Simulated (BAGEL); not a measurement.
# One shape, several levels: GeSiH4O (SMILES [SiH3][O][GeH])

We compute a comparison of 4 runs (B3LYP/6-31G*, B3LYP/def2-SVP, PBE0/def2-SVP, RI-MP2/def2-SVP) of GeSiH4O. 

Program for the calculation: BAGEL 1.2.2.

### Step 1. The structure to begin with

GeSiH4O has 7 atoms, charge 0, and is taken as a singlet. As SMILES, `[SiH3][O][GeH]`. The shape is that of a PBE0-D4/def2-TZVP optimisation. This is one conformer, not always the lowest.

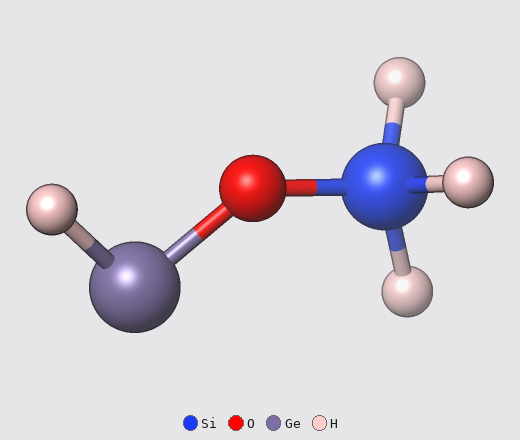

Viewed from a chosen angle; silicon blue, oxygen red, germanium purple, hydrogen pink.

### Step 2. A single-point energy at B3LYP/6-31G(d) (density fitting with qzvpp-jkfit, spherical functions) (run 1)

input.json reads:

```json
{ "bagel": [

{
  "title": "molecule",
  "basis": "6-31gs.json",
  "df_basis": "qzvpp-jkfit",
  "angstrom": true,
  "geometry": [
    { "atom": "Si", "xyz": [      -0.741700,       0.650900,      -0.296500 ] },
    { "atom": "O", "xyz": [       0.533500,      -0.139300,       0.373700 ] },
    { "atom": "Ge", "xyz": [       1.261400,      -1.756200,       0.134200 ] },
    { "atom": "H", "xyz": [      -1.409200,      -0.197600,      -1.323800 ] },
    { "atom": "H", "xyz": [      -0.260900,       1.901300,      -0.937500 ] },
    { "atom": "H", "xyz": [      -1.722500,       0.988100,       0.766400 ] },
    { "atom": "H", "xyz": [       2.400800,      -1.515100,       1.238000 ] }
  ]
},

{
  "title": "ks",
  "xc_func": "b3lyp"
},

{
  "title": "print",
  "file": "orbitals.molden",
  "orbitals": true
}

]}
```

The basis set 6-31G* is read from a file made from the Basis Set Exchange's data (not shown).

Started as:

```bash
$ BAGEL_NUM_THREADS=1 BAGEL input.json > input.out
```

Log:

```text
* using 1 threads per process

  ===============================================================
  ===============================================================

  *** Geometry ***

[... 20 lines left out ...]
    * Removing 10771 points whose weight is below 1.00e-10
[... 2 lines left out ...]
  === Nuclear Repulsion ===
   234.9422741142

       - DIIS with orbital gradients will be used.

  === KS iteration (b3lyp / 6-31gs.json) ===
      0      -2367.24396633          0.12904639           0.36
      1      -2096.30789632          0.20279743           0.36
      2      -2221.59010417          0.12403203           0.36
[... 19 lines of this table left out ...]
     22      -2443.90651329          0.00000001           0.37
    * SCF iteration converged.

    * Permanent dipole moment:
           (    0.016656,     0.230115,     0.136895) a.u.

    * METHOD: KS                                   8.76

    * METHOD: PRINT                                0.01

  ===============================================================
```

It took 9.3 s on 1 thread of Arm Neoverse V1, shared host; peak memory 0.38 GiB.

### Step 3. The energy at B3LYP/def2-SVP (density fitting with qzvpp-jkfit) (run 2)

calc.json reads:

```json
{ "bagel": [

{
  "title": "molecule",
  "basis": "svp",
  "df_basis": "qzvpp-jkfit",
  "angstrom": true,
  "geometry": [
    { "atom": "Si", "xyz": [   -0.741700,    0.650900,   -0.296500 ] },
    { "atom": "O", "xyz": [    0.533500,   -0.139300,    0.373700 ] },
    { "atom": "Ge", "xyz": [    1.261400,   -1.756200,    0.134200 ] },
    { "atom": "H", "xyz": [   -1.409200,   -0.197600,   -1.323800 ] },
    { "atom": "H", "xyz": [   -0.260900,    1.901300,   -0.937500 ] },
    { "atom": "H", "xyz": [   -1.722500,    0.988100,    0.766400 ] },
    { "atom": "H", "xyz": [    2.400800,   -1.515100,    1.238000 ] }
  ]
},
{ "title": "ks", "xc_func": "b3lyp" },
{ "title": "print", "file": "orbitals.molden", "orbitals": true }

]}
```

Started as:

```bash
$ BAGEL_NUM_THREADS=1 BAGEL calc.json > calc.out
```

Log:

```text
* using 1 threads per process

  ===============================================================
  ===============================================================

  *** Geometry ***

[... 20 lines left out ...]
    * Removing 10771 points whose weight is below 1.00e-10
[... 2 lines left out ...]
  === Nuclear Repulsion ===
   234.9422741142

       - DIIS with orbital gradients will be used.

  === KS iteration (b3lyp / svp) ===
      0      -2378.00306021          0.10907770           0.43
      1      -2107.72834234          0.19393509           0.41
      2      -2229.32080887          0.11671794           0.41
[... 20 lines of this table left out ...]
     23      -2443.80297067          0.00000001           0.42
    * SCF iteration converged.

    * Permanent dipole moment:
           (    0.025560,     0.283266,     0.172875) a.u.

    * METHOD: KS                                  10.44

    * METHOD: PRINT                                0.02

  ===============================================================
```

Run time: 11 s. Hardware: 1 thread of Arm Neoverse V1, shared host; peak memory 0.41 GiB.

Run 3 isn't shown in full; the table further down has it.

### Step 4. The energy at RI-MP2/def2-SVP (density fitting with qzvpp-jkfit) (run 4)

input.json reads:

```json
{ "bagel" : [

{
  "title" : "molecule",
  "basis" : "svp",
  "df_basis" : "qzvpp-jkfit",
  "angstrom" : true,
  "geometry" : [
    { "atom" : "Si", "xyz" : [   -0.741700,    0.650900,   -0.296500 ] },
    { "atom" : "O", "xyz" : [    0.533500,   -0.139300,    0.373700 ] },
    { "atom" : "Ge", "xyz" : [    1.261400,   -1.756200,    0.134200 ] },
    { "atom" : "H", "xyz" : [   -1.409200,   -0.197600,   -1.323800 ] },
    { "atom" : "H", "xyz" : [   -0.260900,    1.901300,   -0.937500 ] },
    { "atom" : "H", "xyz" : [   -1.722500,    0.988100,    0.766400 ] },
    { "atom" : "H", "xyz" : [    2.400800,   -1.515100,    1.238000 ] }
  ]
},
{
  "title" : "hf"
},
{
  "title" : "mp2",
  "ncore" : 15
}

]}
```

Started as:

```bash
$ BAGEL_NUM_THREADS=1 BAGEL input.json > input.out
```

Log:

```text
* using 1 threads per process

  ===============================================================
  ===============================================================

  *** Geometry ***

[... 31 lines left out ...]
    * SCF iteration converged.
[... 1 line left out ...]
    * Permanent dipole moment:
[... 2 lines left out ...]
    * METHOD: HF                                   1.81

  *** RHF ***

  === Nuclear Repulsion ===
   234.9422741142

      * DIIS with orbital gradients will be used.

  === RHF iteration (svp) ===
      0      -2441.10417707          0.00000000           0.11
    * SCF iteration converged.

    * Permanent dipole moment:
           (   -0.041835,     0.375977,     0.164731) a.u.

  === DF-MP2 calculation ===

    * freezing 15 orbitals
    * 3-index integral transformation done
    * assembly done

      MP2 correlation energy:   -0.4965812888      0.05

      MP2 total energy:       -2441.6007583550

    * METHOD: MP2                                  0.28

  ===============================================================
```

Wall time 2.5 s (1 thread of Arm Neoverse V1, shared host); peak memory 0.14 GiB.

### Step 5. All runs side by side

```tsv
run	level	frozen core orbitals	energy (Eh)	dipole moment (D)	HOMO energy (eV)	LUMO energy (eV)	wall time
1	B3LYP/6-31G* (density fitting with qzvpp-jkfit, spherical functions)	–	-2443.906513	0.68	-6.55	-2.65	9.3 s
2	B3LYP/def2-SVP (density fitting with qzvpp-jkfit)	–	-2443.802971	0.85	-6.58	-2.67	11 s
3	PBE0/def2-SVP (density fitting with qzvpp-jkfit)	–	-2443.258928	0.80	-6.77	-2.46	11 s
4	RI-MP2/def2-SVP (density fitting with qzvpp-jkfit)	15	-2441.600758	–	–	–	2.5 s
```

### Step 6. What came out

```
                                           quantity           value
                                run 4: total energy  -2441.60076 Eh
run 4: correlation energy (15 core orbitals frozen)      -496.6 mEh
```

**Reading.** Over runs 1, 2, 3 the dipole moment (its size) runs from 0.68 D (B3LYP/6-31G*) to 0.85 D (B3LYP/def2-SVP). Over runs 1, 2, 3 the HOMO–LUMO gap runs from 3.90 eV (B3LYP/6-31G*) to 4.31 eV (PBE0/def2-SVP). The two ends differ in method and basis. Totals of different functionals can't be ranked against each other. All runs together took 34 s, the longest 11 s.
